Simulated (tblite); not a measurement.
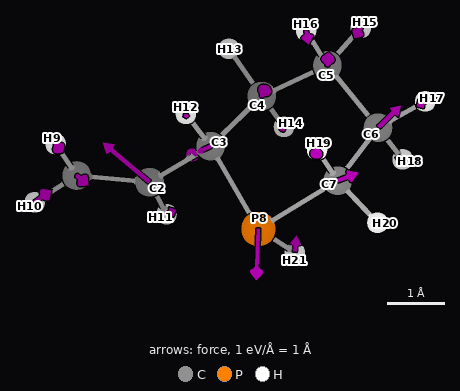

Starting geometry of C₇H₁₃P with the computed forces as purple arrows. Style: ball-and-stick. Shown at a tilt.

The calculation used GFN2-xTB geometry optimisation, gas phase in tblite 0.8.0. 

**Is this structure relaxed? If not, where do the atoms go?**

It isn't relaxed: the largest force vector, on a C atom, is 1.36 eV/Å. The final displacements follow the starting forces only in part (cosine between the two patterns 0.33). After 37 geometry steps the energy has fallen by 3.27 kcal/mol. An H atom moves most after the best rigid fit: 0.14 Å. Largest moves by element: H 0.14 Å, P 0.09 Å, C 0.07 Å. Among the contacts that change: C–P 1.831 → 1.879 Å, C–C 1.520 → 1.494 Å, C–P 1.837 → 1.858 Å, C–C 1.333 → 1.320 Å. Bond angles that change, for instance: C–C–P 101.2° → 107.6°, C–P–H 98.5° → 94.6°, P–C–H 109.7° → 106.1°.
